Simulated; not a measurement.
**(KF)1(LiCl)2 [001] superlattice, started as rocksalt type: phonon inputs changed**

Aim: a phonon run on (KF)1(LiCl)2 [001] superlattice, started as rocksalt type at the usual settings, then tests of other inputs against it.

Main program and level: unnamed code; DFT PBE, scalar-relativistic, plane waves, PAW.

The structure was built from a prototype and need not be the compound's stable phase.

## Step 1: Starting point

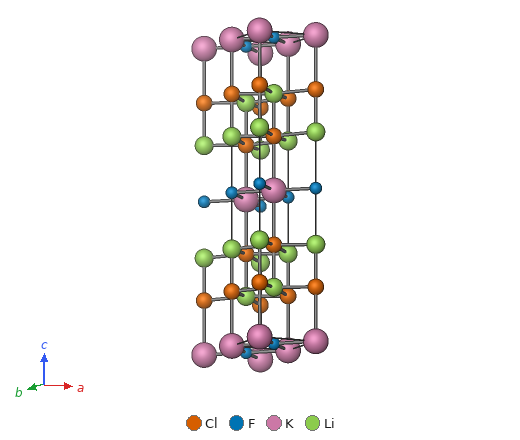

The cell as given, from a free direction (chlorine orange, fluorine blue, potassium pink, lithium green). 1×2×1 cells are drawn. This picture shows the conventional cell, with its axes. Some periodic images of atoms are drawn too.

## Step 2: Modes at Γ

The cell comes from relaxations at this level that are not shown. The zone centre is the only wavevector solved here; it holds the modes that light can see, as far as symmetry allows. The response to a homogeneous field gives the Born charges and the dielectric tensor, and its change with displacement the Raman tensors.

Input file input.yaml:

```yaml
crystal:
  lattice:
    - [2.5690737821, 2.5690737821, 0.0]
    - [-2.5690737821, 2.5690737821, 0.0]
    - [2.5690737821, 0.0, 9.0025597777]
  atoms:
    - { symbol: Cl, position: [0.8223672624, 0.1776327376, 0.3552654752] }
    - { symbol: Cl, position: [0.1776327376, 0.8223672624, 0.6447345248] }
    - { symbol: F, position: [0.5, 0.5, 0.0] }
    - { symbol: K, position: [0.0, 0.0, 0.0] }
    - { symbol: Li, position: [0.3162586919, 0.6837413081, 0.3674826162] }
    - { symbol: Li, position: [0.6837413081, 0.3162586919, 0.6325173838] }
kpoints:
  mp_grid: { grid: [8, 8, 8] }
hamiltonian:
  xc: pbe
scf:
  occupations: { method: fixed }
output:
  eigenvalues: true
phonons:
  method: dfpt
  dielectric: true
  rigid_motions: translations
  raman: true
```

On the command line:

```sh
dft run input.yaml --threads 4 --pin off --max-ram 14336MiB --backend cpu --events-out ev --progress --plain --runs-dir out
```

Numbers of over 12 decimals in the logs are rounded to 6 here.

The program printed:

```text
Warning: crystal.symmetry: narrowed to the stabiliser of the run's FFT grids — unitary ops 16 → 4. A phonons.method: dfpt run fills in the rows of the dynamical matrix that it does not solve by its symmetry operations, which is exact only for operations that map its FFT grids onto themselves: filled in by any other, the frequencies could depend on the order in which like atoms are typed, or, by more than the grids' own error, on where the crystal sits among the grids' points. Excluded: 12 operations. The run can therefore solve more perturbations, solve them on more k-points, or both, and cost more. [rest of the remark cut]
Engine: dft, aarch64-unknown-linux-gnu
Pseudopotentials: kind: paw
Pseudopotential: Cl, paw, valence charge 7, recommended cutoff 420 eV (normal), Cl.paw
Pseudopotential: F, paw, valence charge 7, recommended cutoff 420 eV (normal), F.paw
Pseudopotential: K, paw, valence charge 9, recommended cutoff 420 eV (normal), K.paw
Pseudopotential: Li, paw, valence charge 3, recommended cutoff 420 eV (normal), Li.paw
Functional definition: PBE
  parameter kappa = 0.804
  parameter beta = 0.066725
  exchange = pbe_x(kappa = kappa, mu = beta*pi^2/3)
  correlation = pbe_c(beta = beta)
Crystal: 6 atoms, lattice volume = 118.836 Å³
Basis set: ecut = 420 eV, 2331 PW (Γ), exchange–correlation on 50×50×128 points (8 copies of the dense FFT grid, shifted against one another)
Bands: 24, of which v1, the nominal top of the filled ones, is band 18 counted from 1 (17 counted from 0)
Symmetry: 16 space group operations
k-points: 260 of 512 (irreducible under 1 space group operation, time reversal used)
Non-local potential: Cl, projectors of the file, l = 0: 2, l = 1: 2, l = 2: 2
Non-local potential: F, projectors of the file, l = 0: 2, l = 1: 2, l = 2: 1
Non-local potential: K, projectors of the file, l = 0: 3, l = 1: 2, l = 2: 2
Non-local potential: Li, projectors of the file, l = 0: 3, l = 1: 2, l = 2: 1
PAW form: soft (Blöchl's): semilocal exchange-correlation on the pseudo side does not see the compensation charge
PAW one-centre angular grid: Cl, 110 points (default); XC on 64 Gauss nodes
PAW one-centre angular grid: F, 110 points (default); XC on 64 Gauss nodes
PAW one-centre angular grid: K, 110 points (default); XC on 64 Gauss nodes
PAW one-centre angular grid: Li, 110 points (default); XC on 64 Gauss nodes
Initial density: superposition of atomic densities (neutral atoms: chi_scale 0, normalization atom), corrected by the library's trained network
Initial wavefunctions: pseudopotential atomic-orbital guess
Functional: x = pbe(κ = 0.804, μ = 0.219515), c = pbe(β = 0.066725)
SCF iter   1: F=—  HF=-4924.162569 eV  |F-HF|=—  |Δ(HF+E_count)|=         —  Δρ=2.42e-3  dr2=1.53e-2  ethr=1.77e-3  ⟨swp⟩=5.0  Hψ=25381  notcnv=0  defer=1034
preconditioner: auto → Resta (q_TF=auto, 2.236 Å⁻¹)  ε∞=2.8  [insulator: Δε(μ)=4.806 eV  Ē_g=13.791 eV  n_scr=22 (ndim 8)  ℏωp=18.7 eV  f_vac=0.088  ε∞_Penn≈2.8]
SCF iter   2: F=—  HF=-4924.157274 eV  |F-HF|=—  |Δ(HF+E_count)|=   5.30e-3  Δρ=1.46e-3  dr2=3.45e-3  ethr=4.25e-5  ⟨swp⟩=2.0  Hψ=12743  notcnv=0  defer=1040
SCF iter   3: F=—  HF=-4924.156180 eV  |F-HF|=—  |Δ(HF+E_count)|=   1.09e-3  Δρ=4.33e-4  dr2=1.39e-3  ethr=9.58e-6  ⟨swp⟩=2.0  Hψ=10210  notcnv=0  defer=1040
SCF iter   4: F=—  HF=-4924.155450 eV  |F-HF|=—  |Δ(HF+E_count)|=   7.30e-4  Δρ=2.15e-4  dr2=9.09e-5  ethr=3.86e-6  ⟨swp⟩=2.4  Hψ=8320  notcnv=0  defer=1040
SCF iter   5: F=—  HF=-4924.155429 eV  |F-HF|=—  |Δ(HF+E_count)|=   2.09e-5  Δρ=7.32e-5  dr2=7.18e-6  ethr=2.52e-7  ⟨swp⟩=2.0  Hψ=9682  notcnv=0  defer=964
SCF iter   6: F=—  HF=-4924.155436 eV  |F-HF|=—  |Δ(HF+E_count)|=   6.42e-6  Δρ=1.03e-5  dr2=1.52e-7  ethr=1.99e-8  ⟨swp⟩=2.1  Hψ=8072  notcnv=0  defer=564
SCF iter   7: F=—  HF=-4924.155434 eV  |F-HF|=—  |Δ(HF+E_count)|=   1.81e-6  Δρ=2.61e-6  dr2=9.98e-9  ethr=4.22e-10  ⟨swp⟩=2.0  Hψ=8555  notcnv=0  defer=458
SCF iter   8: F=—  HF=-4924.155434 eV  |F-HF|=—  |Δ(HF+E_count)|=   1.11e-8  Δρ=6.27e-7  dr2=5.52e-10  ethr=2.77e-11  ⟨swp⟩=2.0  Hψ=9358  notcnv=0  defer=458
SCF iter   9: F=-4924.155434 eV  HF=-4924.155434 eV  |F-HF|=4.55e-11  |Δ(HF+E_count)|=  4.89e-10  Δρ=1.41e-7  dr2=3.24e-11  ethr=1.00e-12  ⟨swp⟩=12.3  Hψ=40090  notcnv=0
SCF 1 converged in 9 iterations: F = -4924.155434 eV  dr2 = 3.24e-11
  greatest PAW one-centre occupation: 1.000 electrons in one spin orbital (limit 2), on the Li atom at site 5 (counted from 0), in its partial waves of l = 0
NSCF: frozen V_eff on 3 k-points
DFPT response loops at Γ: preconditioner auto → Resta (q_TF=auto, 2.236 Å⁻¹)  ε∞=3.4 (no band partly filled); β = 1.00, the filter's whole step (`scf.mixing.beta` (0.50) is not read by the response loops at its default; to damp them type it under 1.00, their step now; it binds the ground state too); Broyden in place of MSR1
── the response to a field inside a basis, on 8×8×8 k-points: an SCF that follows is theirs, and a resumed run solves both again ──
Bands: 19, of which v1, the nominal top of the filled ones, is band 18 counted from 1 (17 counted from 0)
k-points: 144 of 512 (irreducible under 4 space group operations)
Initial density: handed on by an earlier stage of this run
Initial wavefunctions: pseudopotential atomic-orbital guess (no wavefunctions were taken with the density)
Eigensolver: Dense (144 Hₖ)
SCF iter   1: F=—  HF=-4924.147427 eV  |F-HF|=—  |Δ(HF+E_count)|=         —  Δρ=2.24e-4  dr2=1.40e-5  ethr=1.00e-1
preconditioner: auto → Resta (q_TF=auto, 2.236 Å⁻¹)  ε∞=3.3  [insulator: Δε(μ)=5.267 eV  Ē_g=12.413 eV  n_scr=22 (ndim 8)  ℏωp=18.7 eV  f_vac=0.091  ε∞_Penn≈3.3]
SCF iter   2: F=—  HF=-4924.147427 eV  |F-HF|=—  |Δ(HF+E_count)|=   7.98e-7  Δρ=7.97e-5  dr2=4.47e-6  ethr=3.89e-8
SCF iter   3: F=—  HF=-4924.147427 eV  |F-HF|=—  |Δ(HF+E_count)|=   1.98e-7  Δρ=4.53e-5  dr2=5.97e-7  ethr=1.24e-8
SCF iter   4: F=—  HF=-4924.147427 eV  |F-HF|=—  |Δ(HF+E_count)|=   1.97e-7  Δρ=2.42e-6  dr2=7.25e-9  ethr=1.66e-9
SCF iter   5: F=—  HF=-4924.147427 eV  |F-HF|=—  |Δ(HF+E_count)|=   2.21e-9  Δρ=4.90e-7  dr2=6.03e-10  ethr=2.01e-11
SCF iter   6: F=-4924.147427 eV  HF=-4924.147427 eV  |F-HF|=1.09e-11  |Δ(HF+E_count)|=  1.13e-10  Δρ=1.39e-7  dr2=4.51e-11  ethr=1.68e-12
SCF 1 converged in 6 iterations: F = -4924.147427 eV  dr2 = 4.51e-11
DFPT response loops at Γ: mixed as the last ones told, above
DFPT response loops at Γ: mixed as the last ones told, above
DFPT response loops at Γ: mixed as the last ones told, above
SCF converged after 9 iterations
Free energy (F): -4924.155434 eV
Harris-Foulkes:  -4924.155434 eV  (|F-HF|=4.55e-11)
Internal energy: -4924.155434 eV  (E = F + TS)
E sigma→0 (E₀):  -4924.155434 eV
Fermi energy:    1.246981 eV
--- Per-component energies (eV) ---
  E_band       = -360.315706
  E_kinetic    = 828.643061
  E_local      = -2057.557674  (includes V_loc(G=0)·N_el)
  E_nonlocal   = 76.398736
  E_hartree    = 724.234394
  E_xc         = -453.221624
  E_vxc        = -542.115459  (∫ρ·V_xc dr)
  E_paw        = -2342.995720  (= ΣΔE_a)
  E_vpaw       = -114.155539  (= ΣTr[D̂ρ^β])
  E_aug_tail   = 0.002239  (compensation charges beyond the density's cutoff)
  E_ewald      = -1699.658845
  E_smearing   = -0.000000  (= −TS)
  E_closure    = 0.000000  (closes the sum)
  Σ components = -4924.155434   (vs F -4924.155434, Δ=0.00e0)
--- Band table (eV; the first three rows and the last of 260) ---
  k-point 0: bands = [... 14 lower, 0.2728, 0.9768, 1.2470, 1.2470, 6.3386, 8.0563, 9.3542, 9.7103, ... 2 higher]
  k-point 1: bands = [... 14 lower, 0.2725, 0.9660, 1.2469, 1.2469, 6.3941, 7.9720, 9.3343, 9.5349, ... 2 higher]
  k-point 2: bands = [... 14 lower, 0.2717, 0.9404, 1.2467, 1.2467, 6.5535, 7.7455, 9.2927, 9.3251, ... 2 higher]
  k-point 259: bands = [... 14 lower, -0.2380, 0.9805, 1.1581, 1.1606, 8.3912, 8.6561, 8.9073, 9.5079, ... 2 higher]
--- Phonons (Γ-DFPT): 12 representative perturbations + reference, on 260 of 512 k-points (Σ response iterations 44) ---
  ASR residual: 4.113e-4 → 0.000e0 eV/Å²; symmetrization residual: 5.868e-6 eV/Å²
  The last average, over the group as it would stand without the narrowing to the FFT grids, took up to 1.698e-5 eV/Å² of the zone centre's force constants
  ASR residual per site (eV/Å²): 3.12e-5 3.12e-5 1.83e-5 4.11e-4 2.49e-4 2.49e-4
  Γ frequencies (cm⁻¹): -106.22 0.00 0.00 0.00 48.29 48.29 105.14 105.14 134.47 167.22 167.22 175.27 176.26 176.26 228.56 240.39 240.39 286.65
  ε∞ (high-frequency dielectric tensor):
        2.447381     0.000000     0.000000
        0.000000     2.447381     0.000000
        0.000000     0.000000     2.319087
  softest optical mode at Γ: -106.22 cm⁻¹; the repairs (sum rule, projections) moved no ω² at Γ by more than (5.09 cm⁻¹)²
  Born effective charges Z* (e; rows j = field, columns β = displacement):
    site 0:
        -1.20080    0.00000    0.00000
        -0.00000   -1.20080   -0.00000
         0.00000   -0.00000   -0.86900
    site 1:
        -1.20080    0.00000    0.00000
        -0.00000   -1.20080    0.00000
        -0.00000    0.00000   -0.86900
    site 2:
        -1.23487    0.00000    0.00000
        -0.00000   -1.23487    0.00000
         0.00000    0.00000   -1.18072
    site 3:
         1.17442    0.00000    0.00000
        -0.00000    1.17442    0.00000
         0.00000    0.00000    1.14398
    site 4:
         1.23103    0.00000    0.00000
         0.00000    1.23103   -0.00000
         0.00000   -0.00000    0.88737
    site 5:
         1.23103    0.00000    0.00000
         0.00000    1.23103    0.00000
         0.00000    0.00000    0.88737
  Z* charge neutrality: 3.230e-5 e pre-enforcement
  k-mesh period / interband length: 29.1 Å / 1.23 Å = 23.67 at k = (0.0000, -0.5000, 0.0000), direct gap 6.806 eV — 14 or more, which is no proof of convergence
  Raman tensors (in the event stream and the table raman_tensors.tsv): an entry may err by 5.2e-3 Å², one of the second-order susceptibility by 2.1e-20 pm/V (basis, points and sum rule); their sum over the sites missed zero by 6.939e-18 Å² ahead of its enforcement
  optical modes at Γ without the LO–TO term, one row a degenerate level:
      ω (cm⁻¹)  modes    IR ((D/Å)²/amu)  static Raman (Å⁴/amu)  depolarisation
       -106.22      1             4.2215                 0.0000               —
         48.29      2             0.1214                 0.0000               —
        105.14      2             0.0000                 0.0226           0.750
        134.47      1             1.8855                 0.0000               —
        167.22      2            23.2890                 0.0000               —
        175.27      1             0.0000                 2.8676           0.265
        176.26      2             0.0000                 0.0518           0.750
        228.56      1             0.0000                 4.1069           0.088
        240.39      2             5.8255                 0.0000               —
        286.65      1             2.5763                 0.0000               —
  optical modes at Γ + LO–TO along q̂ = [1.0000, 0.0000, 0.0000]:
      ω (cm⁻¹)  modes    IR ((D/Å)²/amu)  static Raman (Å⁴/amu)  depolarisation
       -106.22      1             4.2215                 0.0000               —
         48.29      1             0.0607                 0.0000               —
         49.25      1             0.0027                 0.0000               —
        105.14      2             0.0000                 0.0226           0.750
        134.47      1             1.8855                 0.0000               —
        167.22      1            11.6445                 0.0000               —
        175.27      1             0.0000                 2.8676           0.265
        176.26      2             0.0000                 0.0518           0.750
        224.19      1             0.2483                 0.0000               —
        228.56      1             0.0000                 4.1069           0.088
        240.39      1             2.9128                 0.0000               —
        286.65      1             2.5763                 0.0000               —
        377.61      1            14.3670                 0.0000               —
  optical modes at Γ + LO–TO along q̂ = [0.0000, 1.0000, 0.0000]:
      ω (cm⁻¹)  modes    IR ((D/Å)²/amu)  static Raman (Å⁴/amu)  depolarisation
       -106.22      1             4.2215                 0.0000               —
         48.29      1             0.0607                 0.0000               —
         49.25      1             0.0027                 0.0000               —
        105.14      2             0.0000                 0.0226           0.750
        134.47      1             1.8855                 0.0000               —
        167.22      1            11.6445                 0.0000               —
        175.27      1             0.0000                 2.8676           0.265
        176.26      2             0.0000                 0.0518           0.750
        224.19      1             0.2483                 0.0000               —
        228.56      1             0.0000                 4.1069           0.088
        240.39      1             2.9128                 0.0000               —
        286.65      1             2.5763                 0.0000               —
        377.61      1            14.3670                 0.0000               —
  optical modes at Γ + LO–TO along q̂ = [0.0000, 0.0000, 1.0000]:
      ω (cm⁻¹)  modes    IR ((D/Å)²/amu)  static Raman (Å⁴/amu)  depolarisation
         48.29      2             0.1214                 0.0000               —
         57.46      1             0.5779                 0.0000               —
        105.14      2             0.0000                 0.0226           0.750
        167.22      2            23.2890                 0.0000               —
        175.27      1             0.0000                 2.8676           0.265
        176.26      2             0.0000                 0.0518           0.750
        192.62      1             2.0156                 0.0000               —
        228.56      1             0.0000                 4.1069           0.088
        240.39      2             5.8255                 0.0000               —
        340.24      1             6.0899                 0.0000               —
```

Elapsed: 12 min, on 4 threads of Arm Neoverse V2, shared host; peak memory 3.3 GiB; 46 min of CPU time.

This step gave:

* gap on the k-mesh: 5.092 eV
* volume per atom: 19.81 Å³
* sum-rule residual before enforcement: 4.11e-4 eV/Å²
* miss of the charge sum rule: 3.23e-5 e
* point group: 4/mmm
* highest optical mode at the zone centre (no LO-TO term): 286.6 cm⁻¹
* lowest optical zone-centre mode: -106.2 cm⁻¹
* mean high-frequency dielectric constant: 2.405
* largest Born charge (third of the trace): -1.217 e
* top of the zone-centre spectrum with the field: 377.6 cm⁻¹

Without the LO-TO term. Patterns of degenerate modes are one choice out of their space. The modes at Γ (shares of kinetic energy by element, %) (negative means imaginary):

| mode | frequency (cm⁻¹) | symmetry | Cl % | F % | K % | Li % |
| --- | --- | --- | --- | --- | --- | --- |
| 1 | -106.2 | A2u | 4 | 71 | 0 | 24 |
| 2 | 0.0 | acoustic | 50 | 13 | 27 | 10 |
| 3 | 0.0 | acoustic | 50 | 13 | 27 | 10 |
| 4 | 0.0 | acoustic | 50 | 13 | 27 | 10 |
| 5 | 48.3 | Eu | 37 | 17 | 42 | 4 |
| 6 | 48.3 | Eu | 37 | 17 | 42 | 4 |
| 7 | 105.1 | Eg | 92 | 0 | 0 | 8 |
| 8 | 105.1 | Eg | 92 | 0 | 0 | 8 |
| 9 | 134.5 | A2u | 30 | 1 | 69 | 0 |
| 10 | 167.2 | Eu | 13 | 0 | 0 | 87 |
| 11 | 167.2 | Eu | 13 | 0 | 0 | 87 |
| 12 | 175.3 | A1g | 95 | 0 | 0 | 5 |
| 13 | 176.3 | Eg | 8 | 0 | 0 | 92 |
| 14 | 176.3 | Eg | 8 | 0 | 0 | 92 |
| 15 | 228.6 | A1g | 5 | 0 | 0 | 95 |
| 16 | 240.4 | Eu | 0 | 69 | 31 | 0 |
| 17 | 240.4 | Eu | 0 | 69 | 31 | 0 |
| 18 | 286.6 | A2u | 17 | 14 | 4 | 66 |

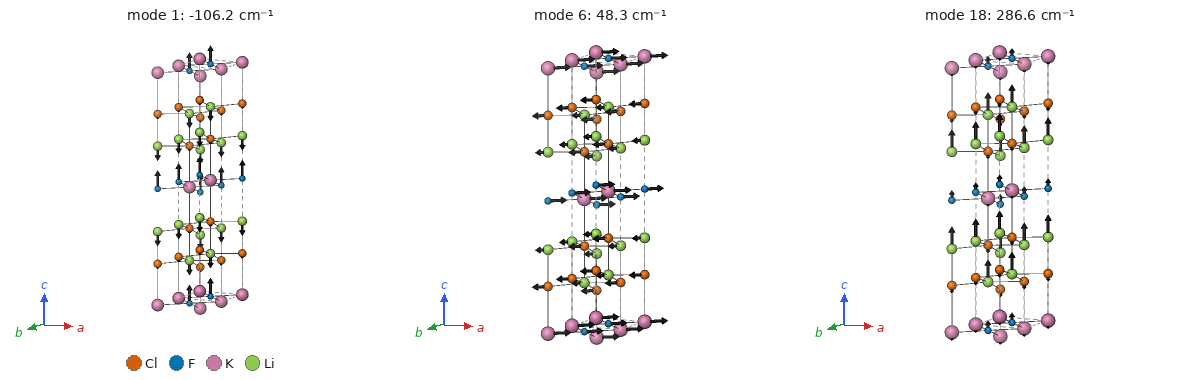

Displacement patterns of modes 1, 6 and 18 at Γ; arrows are exaggerated. 1×2×1 conventional cells are drawn. Some periodic images of atoms are drawn too.

Before it was imposed, the acoustic sum rule was missed by 4.1e-4 eV/Å² and the charge sum rule by 3.2e-5 e. Small misses are needed for a sound result but don't prove that mesh and cutoff are converged. The lowest optical mode is imaginary, 106.2i cm⁻¹, so the energy falls along it.

## Step 3: Test: Raman on, field off

The change under test: Raman on, field off. Against the base run the input also has a cap on SCF iterations.

input.yaml, as its differences from that of step 2:

```diff
@@ -18,2 +18,3 @@
   occupations: { method: fixed }
+  max_iter: 60
 output:
@@ -22,4 +23,3 @@
   method: dfpt
-  dielectric: true
-  rigid_motions: translations
+  dielectric: false
   raman: true
```

The program printed:

```text
Error: invalid value for `phonons.raman`: set without dielectric: true under method: dfpt — Raman tensors are formed of the response to a field; remove raman, or set dielectric: true
```

Wall time 0.02 s (4 threads); peak memory 0.03 GiB.

The input was rejected at the start.

The program's message: “Error: invalid value for `phonons.raman`: set without dielectric: true under method: dfpt — Raman tensors are formed of the response to a field; remove raman, or set dielectric: true”

The fault put into the input: Raman tensors without the field response.

[end of part 1 of 2]

[Logs are printed without paths, hosts, clocks, repeated set-up lines and the standing remarks that a program may print on its own settings, such as how far it seeks lower states.]

[Hosts, paths, dates, database ids (printed as entryN), source tags and the programs' standing remarks are cut or masked in the printed files.]
